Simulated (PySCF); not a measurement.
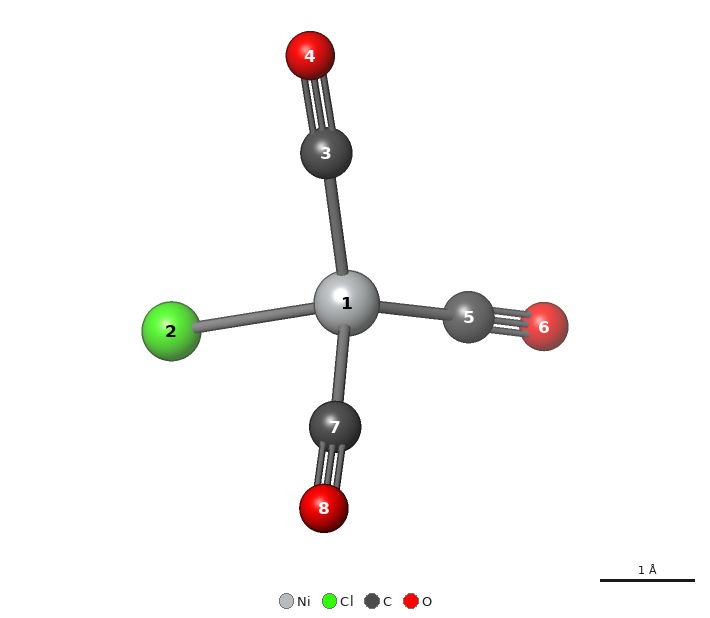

Orthographic view. Distant atoms are faded towards the background colour. The species has charge −1 and is a spin singlet. Computed geometry: PBE0-D3(BJ)/def2-SVP optimisation. No frequency run is at hand to confirm it as a minimum.

List the bonded neighbours of every atom.

Ni1: Cl2, C3, C5, C7
Cl2: Ni1
C3: Ni1, O4
O4: C3
C5: Ni1, O6
O6: C5
C7: Ni1, O8
O8: C7

Run time: the PBE0-D3(BJ)/def2-SVP geometry optimisation behind this (8 atoms in its input) took 2.6 min of wall time on one thread of Arm Neoverse V2, with a peak memory of 0.51 GiB. The host was shared with other jobs.
